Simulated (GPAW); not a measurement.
# Mo chain with one Ti atom in line: current against bias, fitted and tested on a withheld row

System: Mo chain with one Ti atom in line, 14 Mo and 1 Ti in the cell. Cell as run: a = 9.000, b = 9.000, c = 33.688 Å, angles 90.0, 90.0, 90.0°, 15 atoms. From the study “A Mo chain with one Ti atom in line: transmission at several levels”.

Method: GPAW LCAO, PAW setups; Landauer transmission from Green's functions with principal layers (ASE), zero bias; GPAW LCAO, PAW setups; Landauer transmission from Green's functions with principal layers (ASE), zero bias (GPAW 26.7.0). Settings shared by all rows: DZP basis, PBE, grid spacing 0.2 Å, smearing width 0.1 eV, energies (-2, 2, 0.05) eV, broadening 0.0001 eV, 1×1×3 SCF mesh, 10 k-points along the leads, period 11.25 Å, temperature 200 K. The geometry was built from estimated bond lengths and not relaxed, so the numbers describe this model structure. The run had no spin polarisation, so a magnetic state, which chains and small molecules with open shells often have, wasn't tested. The currents use the zero-bias T(E) throughout, which holds only while the bias is small against the distance to the nearest feature.

Current through one cell, from the zero-bias transmission. not self-consistent under bias; the bias window is split evenly.

The table, with one value held back:

| bias (V) | current (μA) |
| --- | --- |
| 0.1 | 35.9 |
| 0.2 | 71.8 |
| 0.5 | 177.9 |
| 1 | ? |
| 1.5 | 517.7 |
| 2 | 675.1 |

Choose a law, fit it, and give the withheld current (bias = 1 V).

**Law.** With a transmission fixed at zero bias and a window split evenly, the current is odd in the bias: the first term is the conductance and the next ones follow the change of the transmission across the window. In symbols, I = c1 V + c3 V³ + c5 V⁵, with current in μA.

**Fit.** Least squares on 5 rows gives c1 = 357.709, c3 = -6.3043 and c5 = 0.31622.

| bias (V) | computed | fit | computed − fit |
| --- | --- | --- | --- |
| 0.1 | 35.9 | 35.76 | 0.14 |
| 0.2 | 71.8 | 71.49 | 0.31 |
| 0.5 | 177.9 | 178.08 | -0.18 |
| 1.5 | 517.7 | 517.69 | 0.01 |
| 2 | 675.1 | 675.10 | 0.00 |

In this fit the linear term is a conductance of 4.62 G₀ (G₀ = 77.48 μS).

**Prediction.** At bias = 1 V the law predicts 351.72 μA. The computed value is 350.5 μA, 1.22 below the prediction (0.3 % of it). The row lies between fitted rows, so this is an interpolation. The miss is 7.2 times the rms residual of the fit, 0.17.

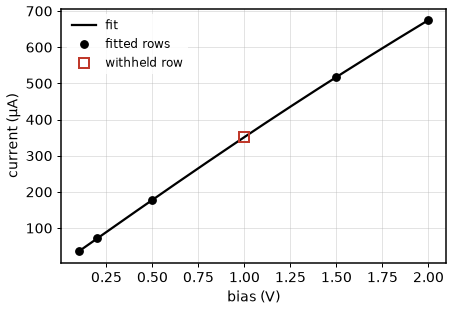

The rows, the fitted law and the withheld row.

The run (GPAW, transmission, PBE, LCAO, TiMo14, 15 atoms, k-mesh 1×1×3, basis dzp, transverse mesh 1×1) took 3.2 min on 1 thread of Arm Neoverse V2, shared host.

[Hosts, paths, dates, database ids (printed as entryN), source tags and the programs' standing remarks are cut or masked in the printed files.]
